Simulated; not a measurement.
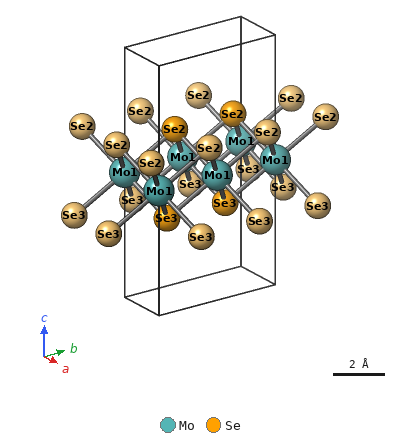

The structure as given in the input (ball-and-stick view of the 1 × 2 repeat of the cell, with the vacuum cut short, seen slightly off an axis; neighbours outside the cell are drawn fainter; atoms are numbered from 1 in the order of the input). Near neighbours in the crystal (not all of them lie inside the picture): Mo has 6 Se at 2.67 Å; Se has 3 Mo at 2.67 Å.

# MoSe$_{2}$: geometry relaxation (part 1 of 2)

System: MoSe$_{2}$ (slab, 3 atoms in the cell).
Method: DFT PBE+D3(BJ), scalar-relativistic, plane waves, PAW, no spin polarisation.

Figures and captions count atoms from 1; the log counts them from 0 in places.

**The input**
```yaml
crystal:
  lattice:
    - [3.72074784, 0.0, 0.0]
    - [-1.86037392, 3.2222621505, 0.0]
    - [0.0, 0.0, 32.0]
  atoms:
    - { symbol: Mo, position: [0.0, 0.0, 0.5] }
    - { symbol: Se, position: [0.3333333333, 0.6666666667, 0.5493092724] }
    - { symbol: Se, position: [0.6666666667, 0.3333333333, 0.4506907276] }
  periodic: [true, true, false]
basis:
  ecutwfc: 420
kpoints:
  mp_grid: { grid: [6, 6, 1] }
hamiltonian:
  xc: pbe
  dispersion: d3bj
scf:
  occupations: { method: gaussian, width: 0.1 }
output:
  forces: true
  stress: true
  eigenvalues: true
relax:
  adjacent_minimum: "off"
  f_tol: 0.05
  max_steps: 80
  cell: { stress_2d_tol: 0.02 }
```

Launch command:
```bash
dft run input.yaml --threads 1 --pin off --max-ram 3072MiB --backend cpu --events-out ev --progress --plain --runs-dir out
```

**Output**
```
Engine: dft, x86_64-unknown-linux-gnu
Pseudopotentials: kind: paw
Pseudopotential: Mo, paw, valence charge 14, recommended cutoff 420 eV (normal), Mo.paw
Pseudopotential: Se, paw, valence charge 16, recommended cutoff 420 eV (normal), Se.paw
Functional definition: PBE
  parameter kappa = 0.804
  parameter beta = 0.06672455060314922
  exchange = pbe_x(kappa = kappa, mu = beta*pi^2/3)
  correlation = pbe_c(beta = beta)
Crystal: 3 atoms, lattice volume = 383.655 Å³
Basis set: ecut = 420 eV, 7523 PW (Γ), exchange–correlation on 50×50×432 points (8 copies of the dense FFT grid, shifted against one another)
Bands: 28, of which v1, the nominal top of the filled ones, is band 23 counted from 1 (22 counted from 0)
Symmetry: 12 space group operations
Space group: P-3m1 (ITA 164), of the structure as read, at distance tolerance 7.3e-5 Å
k-points: 7 of 36
Non-local potential: Mo, projectors of the file, l = 0: 3, l = 1: 2, l = 2: 2, l = 3: 1
Non-local potential: Se, projectors of the file, l = 0: 2, l = 1: 2, l = 2: 3, l = 3: 1
PAW form: soft (Blöchl's): semilocal exchange-correlation on the pseudo side does not see the compensation charge
PAW one-centre angular grid: Mo, 590 points (default); XC on 64 Gauss nodes
PAW one-centre angular grid: Se, 590 points (default); XC on 64 Gauss nodes
Initial density: superposition of atomic densities (neutral atoms: chi_scale 0, normalization atom), corrected by the library's trained network
Initial wavefunctions: pseudopotential atomic-orbital guess
Functional: x = pbe(κ = 0.804, μ = 0.2195149727645171), c = pbe(β = 0.06672455060314922)
SCF iter   1: F=—  HF=-15895.656405 eV  |F-HF|=—  |Δ(HF+E_count)|=         —  Δρ=3.76e-3  dr2=3.83e-2  ethr=1.77e-3  ⟨swp⟩=11.0  Hψ=1148  notcnv=0
preconditioner: auto → LDOS  [insulator: Δε(μ)=0.183 eV  Ē_g=7.229 eV  σ=0.100 eV  W_gap=0.57  n_scr=18 (ndim 8)  ℏωp=8.0 eV  f_vac=0.787  D(μ)=1.11/eV (n_scr^D=6)  ε∞_Penn≈2.2  β→1.0]
SCF iter   2: F=—  HF=-15895.648267 eV  |F-HF|=—  |Δ(HF+E_count)|=   8.14e-3  Δρ=1.87e-3  dr2=1.33e-2  ethr=8.34e-5  ⟨swp⟩=3.0  Hψ=491  notcnv=0  defer=1
SCF iter   3: F=—  HF=-15895.646361 eV  |F-HF|=—  |Δ(HF+E_count)|=   1.91e-3  Δρ=3.04e-4  dr2=7.91e-4  ethr=2.90e-5  ⟨swp⟩=3.4  Hψ=368  notcnv=0  defer=1
SCF iter   4: F=—  HF=-15895.646300 eV  |F-HF|=—  |Δ(HF+E_count)|=   6.06e-5  Δρ=1.99e-4  dr2=1.79e-4  ethr=1.72e-6  ⟨swp⟩=3.1  Hψ=333  notcnv=0  defer=1
SCF iter   5: F=—  HF=-15895.646297 eV  |F-HF|=—  |Δ(HF+E_count)|=   3.11e-6  Δρ=4.26e-5  dr2=4.14e-6  ethr=3.89e-7  ⟨swp⟩=2.0  Hψ=259  notcnv=0  defer=1
SCF iter   6: F=—  HF=-15895.646410 eV  |F-HF|=—  |Δ(HF+E_count)|=   1.13e-4  Δρ=8.59e-6  dr2=4.13e-7  ethr=9.00e-9  ⟨swp⟩=3.0  Hψ=427  notcnv=0
SCF iter   7: F=-15895.646412 eV  HF=-15895.646412 eV  |F-HF|=4.05e-7  |Δ(HF+E_count)|=   1.61e-6  Δρ=2.49e-6  dr2=1.49e-8  ethr=2.17e-10  ⟨swp⟩=12.6  Hψ=1105  notcnv=0
WARN: dispersion: an atom stands within reach of a switch of its C6 between two reference coordination numbers of its element: through that C6 alone, e_disp changes by 0.025 eV or more while the distances to its neighbours run over a stretch of 0.05 Å that contains this geometry (sites counted from 0 in the run's list of atoms or, in a supercell that it derives, in that cell's: here a list of 3) — site 0 (Mo): coordination number 6.546 (about 6.28 to 6.81 with every neighbour 0.05 Å farther or nearer), switch near 6.499 between the references 11.056 (weight 0.97) and 1.942 (weight 0.03), e_disp changing by some 0.14 eV. This is how the published method behaves, and the energy and the forces stay consistent. Where you compare this geometry's total energy with another's, compare their components.e_disp too, and, where the geometries are yours to choose, keep both on one side of the switch, which a site's coordination number tells: a relaxation that ends in reach of it can search the other side under relax.adjacent_minimum: search, except where no move that the cell, the constraints and the symmetry allow carries the atom there
SCF 1 converged in 7 iterations: F = -15895.646412 eV  dr2 = 1.49e-8
  greatest PAW one-centre occupation: 1.000 electrons in one spin orbital (limit 2), on the Se atom at site 2 (counted from 0), in its partial waves of l = 2
relax step   1: F+E_penalty+E_count = -15895.64641235 eV  Δ(F+E_penalty+E_count) = +0.000e0 eV  max|allowed force component| = 6.347e-1 eV/Å  Δτ_max = 0.0000 Å  P = -6.800 N/m  Ω = 383.655 Å³  fix = [c, alpha, beta]  reactions: c +0.000 N/m  (7 SCF iters, dr2 threshold 1.00e-7 eV, accepted)
Crystal: 3 atoms, lattice volume = 347.264 Å³
Basis set: ecut = 420 eV, 6713 PW (Γ), exchange–correlation on 50×50×432 points (8 copies of the dense FFT grid, shifted against one another)
Initial density: handed on by an earlier stage of this run
Initial wavefunctions: those handed on with the density
iter 1 solved again at ethr=2.52e-4 eV; its pass at ethr=3.10e-3 eV (dr2=1.16e-1 eV) is discarded
SCF iter   1: F=—  HF=-15896.123249 eV  |F-HF|=—  |Δ(HF+E_count)|=         —  Δρ=3.30e-3  dr2=1.16e-1  ethr=2.52e-4  ⟨swp⟩=2.3  Hψ=1303  notcnv=0
preconditioner: auto → LDOS  [metal: Δε(μ)=0.084 eV  Ē_g=7.989 eV  σ=0.100 eV  W_gap=0.42  n_scr=18 (ndim 8)  ℏωp=8.5 eV  f_vac=0.789  D(μ)=1.23/eV (n_scr^D=8)  β→1.0]
SCF iter   2: F=—  HF=-15896.139431 eV  |F-HF|=—  |Δ(HF+E_count)|=   1.62e-2  Δρ=4.08e-3  dr2=2.20e-1  ethr=2.52e-4  ⟨swp⟩=4.0  Hψ=385  notcnv=0
SCF iter   3: F=—  HF=-15896.110595 eV  |F-HF|=—  |Δ(HF+E_count)|=   2.88e-2  Δρ=8.15e-4  dr2=6.34e-3  ethr=2.52e-4  ⟨swp⟩=2.9  Hψ=351  notcnv=0  defer=2
SCF iter   4: F=—  HF=-15896.109884 eV  |F-HF|=—  |Δ(HF+E_count)|=   7.11e-4  Δρ=1.63e-4  dr2=1.19e-4  ethr=1.38e-5  ⟨swp⟩=3.0  Hψ=331  notcnv=0  defer=3
SCF iter   5: F=—  HF=-15896.109959 eV  |F-HF|=—  |Δ(HF+E_count)|=   7.57e-5  Δρ=5.85e-5  dr2=1.31e-5  ethr=2.58e-7  ⟨swp⟩=3.3  Hψ=421  notcnv=0  defer=3
SCF iter   6: F=—  HF=-15896.109959 eV  |F-HF|=—  |Δ(HF+E_count)|=   3.34e-7  Δρ=1.26e-5  dr2=6.08e-7  ethr=2.85e-8  ⟨swp⟩=3.4  Hψ=330  notcnv=0  defer=3
SCF iter   7: F=-15896.109962 eV  HF=-15896.109961 eV  |F-HF|=3.10e-7  |Δ(HF+E_count)|=   2.33e-6  Δρ=2.85e-6  dr2=3.89e-8  ethr=6.52e-10  ⟨swp⟩=14.9  Hψ=1209  notcnv=0
SCF 2 converged in 7 iterations: F = -15896.109962 eV  dr2 = 3.89e-8
relax step   2: F+E_penalty+E_count = -15896.10996164 eV  Δ(F+E_penalty+E_count) = -4.635e-1 eV  max|allowed force component| = 1.030e0 eV/Å  Δτ_max = 0.0769 Å  P = -2.801 N/m  Ω = 347.264 Å³  energy of the carried Pulay correction = +7.135e-4 eV  fix = [c, alpha, beta]  reactions: c -0.000 N/m  (7 SCF iters, dr2 threshold 3.00e-7 eV, accepted)
Crystal: 3 atoms, lattice volume = 313.074 Å³
Basis set: ecut = 420 eV, 6143 PW (Γ), exchange–correlation on 50×50×432 points (8 copies of the dense FFT grid, shifted against one another)
iter 1 solved again at ethr=6.10e-5 eV; its pass at ethr=3.10e-3 eV (dr2=2.80e-2 eV) is discarded
SCF iter   1: F=—  HF=-15896.484192 eV  |F-HF|=—  |Δ(HF+E_count)|=         —  Δρ=3.72e-3  dr2=2.88e-2  ethr=6.10e-5  ⟨swp⟩=2.4  Hψ=1515  notcnv=0
preconditioner: auto → LDOS  [insulator: Δε(μ)=0.635 eV  Ē_g=8.234 eV  σ=0.100 eV  W_gap=0.68  n_scr=20 (ndim 8)  ℏωp=8.9 eV  f_vac=0.779  D(μ)=1.99/eV (n_scr^D=10)  ε∞_Penn≈2.2  β→1.0]
SCF iter   2: F=—  HF=-15896.482424 eV  |F-HF|=—  |Δ(HF+E_count)|=   1.77e-3  Δρ=1.40e-3  dr2=7.85e-3  ethr=6.10e-5  ⟨swp⟩=4.0  Hψ=484  notcnv=0
SCF iter   3: F=—  HF=-15896.480247 eV  |F-HF|=—  |Δ(HF+E_count)|=   2.18e-3  Δρ=4.21e-4  dr2=8.33e-4  ethr=1.71e-5  ⟨swp⟩=4.0  Hψ=500  notcnv=0
SCF iter   4: F=—  HF=-15896.480000 eV  |F-HF|=—  |Δ(HF+E_count)|=   2.47e-4  Δρ=7.28e-5  dr2=3.01e-5  ethr=1.81e-6  ⟨swp⟩=3.0  Hψ=333  notcnv=0
SCF iter   5: F=—  HF=-15896.480082 eV  |F-HF|=—  |Δ(HF+E_count)|=   8.19e-5  Δρ=2.98e-5  dr2=4.40e-6  ethr=6.54e-8  ⟨swp⟩=3.4  Hψ=457  notcnv=0
SCF iter   6: F=-15896.480082 eV  HF=-15896.480082 eV  |F-HF|=6.52e-8  |Δ(HF+E_count)|=   3.91e-8  Δρ=6.24e-6  dr2=1.56e-7  ethr=6.52e-10  ⟨swp⟩=10.9  Hψ=1388  notcnv=0
SCF 3 converged in 6 iterations: F = -15896.480082 eV  dr2 = 1.56e-7
relax step   3: F+E_penalty+E_count = -15896.48008191 eV  Δ(F+E_penalty+E_count) = -3.701e-1 eV  max|allowed force component| = 5.902e-1 eV/Å  Δτ_max = 0.1325 Å  P = -1.681 N/m  Ω = 313.074 Å³  energy of the carried Pulay correction = +1.452e-3 eV  fix = [c, alpha, beta]  reactions: c -0.000 N/m  (6 SCF iters, dr2 threshold 3.00e-7 eV, accepted)
Crystal: 3 atoms, lattice volume = 280.263 Å³
Basis set: ecut = 420 eV, 5519 PW (Γ), exchange–correlation on 50×50×432 points (8 copies of the dense FFT grid, shifted against one another)
iter 1 solved again at ethr=1.18e-4 eV; its pass at ethr=3.10e-3 eV (dr2=5.43e-2 eV) is discarded
SCF iter   1: F=—  HF=-15896.575190 eV  |F-HF|=—  |Δ(HF+E_count)|=         —  Δρ=4.34e-3  dr2=5.70e-2  ethr=1.18e-4  ⟨swp⟩=2.6  Hψ=1533  notcnv=0
preconditioner: auto → LDOS  [insulator: Δε(μ)=0.603 eV  Ē_g=8.355 eV  σ=0.100 eV  W_gap=0.67  n_scr=20 (ndim 8)  ℏωp=9.4 eV  f_vac=0.768  D(μ)=1.78/eV (n_scr^D=10)  ε∞_Penn≈2.3  β→1.0]
SCF iter   2: F=—  HF=-15896.568354 eV  |F-HF|=—  |Δ(HF+E_count)|=   6.84e-3  Δρ=2.32e-3  dr2=1.79e-2  ethr=1.18e-4  ⟨swp⟩=4.1  Hψ=501  notcnv=0
SCF iter   3: F=—  HF=-15896.562686 eV  |F-HF|=—  |Δ(HF+E_count)|=   5.67e-3  Δρ=4.33e-4  dr2=8.40e-4  ethr=3.90e-5  ⟨swp⟩=3.9  Hψ=499  notcnv=0
SCF iter   4: F=—  HF=-15896.562498 eV  |F-HF|=—  |Δ(HF+E_count)|=   1.88e-4  Δρ=8.43e-5  dr2=3.36e-5  ethr=1.83e-6  ⟨swp⟩=3.0  Hψ=358  notcnv=0
SCF iter   5: F=—  HF=-15896.562580 eV  |F-HF|=—  |Δ(HF+E_count)|=   8.23e-5  Δρ=3.12e-5  dr2=3.91e-6  ethr=7.31e-8  ⟨swp⟩=3.4  Hψ=426  notcnv=0
SCF iter   6: F=—  HF=-15896.562581 eV  |F-HF|=—  |Δ(HF+E_count)|=   7.33e-7  Δρ=1.01e-5  dr2=7.11e-7  ethr=8.51e-9  ⟨swp⟩=3.9  Hψ=468  notcnv=0
SCF iter   7: F=-15896.562581 eV  HF=-15896.562581 eV  |F-HF|=3.76e-8  |Δ(HF+E_count)|=   1.58e-7  Δρ=2.24e-6  dr2=1.06e-8  ethr=6.52e-10  ⟨swp⟩=12.4  Hψ=1105  notcnv=0
SCF 4 converged in 7 iterations: F = -15896.562581 eV  dr2 = 1.06e-8
relax step   4: F+E_penalty+E_count = -15896.56258107 eV  Δ(F+E_penalty+E_count) = -8.250e-2 eV  max|allowed force component| = 3.579e-1 eV/Å  Δτ_max = 0.1490 Å  P = +1.403 N/m  Ω = 280.263 Å³  energy of the carried Pulay correction = +2.233e-3 eV  fix = [c, alpha, beta]  reactions: c +0.000 N/m  (7 SCF iters, dr2 threshold 3.00e-7 eV, accepted)
Crystal: 3 atoms, lattice volume = 291.398 Å³
Basis set: ecut = 420 eV, 5819 PW (Γ), exchange–correlation on 50×50×432 points (8 copies of the dense FFT grid, shifted against one another)
iter 1 solved again at ethr=1.72e-5 eV; its pass at ethr=3.10e-3 eV (dr2=7.91e-3 eV) is discarded
SCF iter   1: F=—  HF=-15896.594178 eV  |F-HF|=—  |Δ(HF+E_count)|=         —  Δρ=1.62e-3  dr2=8.42e-3  ethr=1.72e-5  ⟨swp⟩=3.3  Hψ=1452  notcnv=0
preconditioner: auto → LDOS  [insulator: Δε(μ)=0.657 eV  Ē_g=8.280 eV  σ=0.100 eV  W_gap=0.67  n_scr=20 (ndim 8)  ℏωp=9.2 eV  f_vac=0.774  D(μ)=1.72/eV (n_scr^D=10)  ε∞_Penn≈2.2  β→1.0]
SCF iter   2: F=—  HF=-15896.593234 eV  |F-HF|=—  |Δ(HF+E_count)|=   9.44e-4  Δρ=1.01e-3  dr2=3.53e-3  ethr=1.72e-5  ⟨swp⟩=3.0  Hψ=410  notcnv=0
SCF iter   3: F=—  HF=-15896.592116 eV  |F-HF|=—  |Δ(HF+E_count)|=   1.12e-3  Δρ=1.63e-4  dr2=9.64e-5  ethr=7.67e-6  ⟨swp⟩=3.4  Hψ=388  notcnv=0
SCF iter   4: F=—  HF=-15896.592223 eV  |F-HF|=—  |Δ(HF+E_count)|=   1.07e-4  Δρ=4.04e-5  dr2=1.10e-5  ethr=2.10e-7  ⟨swp⟩=3.6  Hψ=379  notcnv=0
SCF iter   5: F=—  HF=-15896.592224 eV  |F-HF|=—  |Δ(HF+E_count)|=   5.33e-7  Δρ=1.42e-5  dr2=7.45e-7  ethr=2.40e-8  ⟨swp⟩=3.3  Hψ=365  notcnv=0
SCF iter   6: F=-15896.592224 eV  HF=-15896.592224 eV  |F-HF|=3.35e-8  |Δ(HF+E_count)|=   3.15e-7  Δρ=3.22e-6  dr2=6.29e-8  ethr=6.52e-10  ⟨swp⟩=12.9  Hψ=1145  notcnv=0
SCF 5 converged in 6 iterations: F = -15896.592224 eV  dr2 = 6.29e-8
relax step   5: F+E_penalty+E_count = -15896.59222409 eV  Δ(F+E_penalty+E_count) = -2.964e-2 eV  max|allowed force component| = 1.316e-2 eV/Å  Δτ_max = 0.0521 Å  P = -0.187 N/m  Ω = 291.398 Å³  energy of the carried Pulay correction = +1.959e-3 eV  fix = [c, alpha, beta]  reactions: c -0.000 N/m  (6 SCF iters, dr2 threshold 3.00e-7 eV, accepted)
Crystal: 3 atoms, lattice volume = 290.267 Å³
Basis set: ecut = 420 eV, 5807 PW (Γ), exchange–correlation on 50×50×432 points (8 copies of the dense FFT grid, shifted against one another)
iter 1 solved again at ethr=1.81e-7 eV; its pass at ethr=3.10e-3 eV (dr2=8.34e-5 eV) is discarded
SCF iter   1: F=—  HF=-15896.592410 eV  |F-HF|=—  |Δ(HF+E_count)|=         —  Δρ=1.19e-4  dr2=8.55e-5  ethr=1.81e-7  ⟨swp⟩=5.0  Hψ=1298  notcnv=0
preconditioner: auto → LDOS  [insulator: Δε(μ)=0.655 eV  Ē_g=8.306 eV  σ=0.100 eV  W_gap=0.67  n_scr=20 (ndim 8)  ℏωp=9.2 eV  f_vac=0.773  D(μ)=1.72/eV (n_scr^D=10)  ε∞_Penn≈2.2  β→1.0]
SCF iter   2: F=—  HF=-15896.592422 eV  |F-HF|=—  |Δ(HF+E_count)|=   1.21e-5  Δρ=6.91e-5  dr2=2.21e-5  ethr=1.81e-7  ⟨swp⟩=4.0  Hψ=424  notcnv=0
SCF iter   3: F=—  HF=-15896.592499 eV  |F-HF|=—  |Δ(HF+E_count)|=   7.72e-5  Δρ=1.31e-5  dr2=1.22e-6  ethr=4.81e-8  ⟨swp⟩=4.0  Hψ=451  notcnv=0
SCF iter   4: F=-15896.592499 eV  HF=-15896.592499 eV  |F-HF|=1.43e-8  |Δ(HF+E_count)|=   2.39e-7  Δρ=2.54e-6  dr2=4.26e-8  ethr=1.09e-10  ⟨swp⟩=10.7  Hψ=1360  notcnv=0
SCF 6 converged in 4 iterations: F = -15896.592499 eV  dr2 = 4.26e-8
relax step   6: F+E_penalty+E_count = -15896.59249924 eV  Δ(F+E_penalty+E_count) = -2.752e-4 eV  max|allowed force component| = 5.317e-3 eV/Å  Δτ_max = 0.0033 Å  P = +0.017 N/m  Ω = 290.267 Å³  energy of the carried Pulay correction = +1.987e-3 eV  fix = [c, alpha, beta]  reactions: c +0.000 N/m  (4 SCF iters, dr2 threshold 5.03e-8 eV, accepted)
Basis set: ecut = 420 eV, 5807 PW (Γ), exchange–correlation on 48×48×432 points (8 copies of the dense FFT grid, shifted against one another)
Initial wavefunctions: pseudopotential atomic-orbital guess (no wavefunctions were taken with the density)
iter 1 solved again at ethr=3.85e-8 eV; its pass at ethr=3.10e-3 eV (dr2=1.77e-5 eV) is discarded
```

Cost: the PBE+D3(BJ) cell relaxation behind this (3 atoms in its input) needed 40 s of wall time on one thread of Intel Xeon Platinum 8259CL (Skylake/Cascade Lake), with a peak memory of 0.61 GiB. The host was shared, so the time is rough. The program was a development build.
